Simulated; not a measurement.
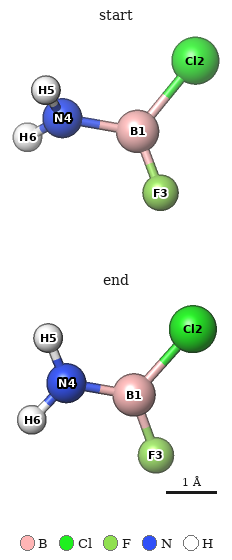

The structure of BNH₂ClF before (top) and after (bottom) a relaxation, at one scale.

A ball-and-stick model, seen at a tilt.

The run prepares the start of a later molecular dynamics calculation, from a guessed geometry.

Method: RKS PBE-D4/6-31G* in the program.

Input
```yaml
crystal:
  periodic: [false, false, false]
  atoms:
    - { symbol: B, position_ang: [0.0, 0.0, 0.0] }
    - { symbol: Cl, position_ang: [0.0, 0.0, 1.86] }
    - { symbol: F, position_ang: [1.1431, 0.0, -0.66] }
    - { symbol: "N", position_ang: [-1.3423, 0.0, -0.775] }
    - { symbol: H, position_ang: [-2.0112, -0.8164, -0.6764] }
    - { symbol: H, position_ang: [-1.5914, 0.8164, -1.4036] }
basis:
  gaussian: { orbitals: "6-31G*" }
hamiltonian:
  xc: pbe
  dispersion: d4
relax:
  f_tol: 0.02
  max_steps: 40
```

Launched with:
```bash
dft run input.yaml --threads 1 --pin off --max-ram 2048MiB --backend cpu --events-out ev --progress --plain --runs-dir out
```

Question: What changed between the two?

Answer: H6 moves most after the best rigid fit: 0.70 Å. Largest moves by element: H 0.70 Å, Cl 0.43 Å, F 0.42 Å, B 0.08 Å, N 0.08 Å. Among the contacts that change: B1–N4 1.550 → 1.401 Å, B1–Cl2 1.860 → 1.785 Å, N4–H5 1.060 → 1.016 Å, B1–F3 1.320 → 1.341 Å. Bond angles that change, for instance: H5–N4–H6 120.0° → 115.0°, B1–N4–H5 120.0° → 123.0°. Among other motions, groups turn about B1–N4 by about 65°. Over 6 geometry steps the energy falls by 110.3 kJ/mol. Largest force component: 3.4 eV/Å at the start, 0.011 eV/Å at the end.

Run time: the PBE-D4/6-31G* relaxation behind this (6 atoms in its input) took 12 s of wall time on one thread of Intel Xeon Platinum 8375C (Ice Lake), with a peak memory of 0.17 GiB. The host was shared, so the time is rough. The program was a development build.
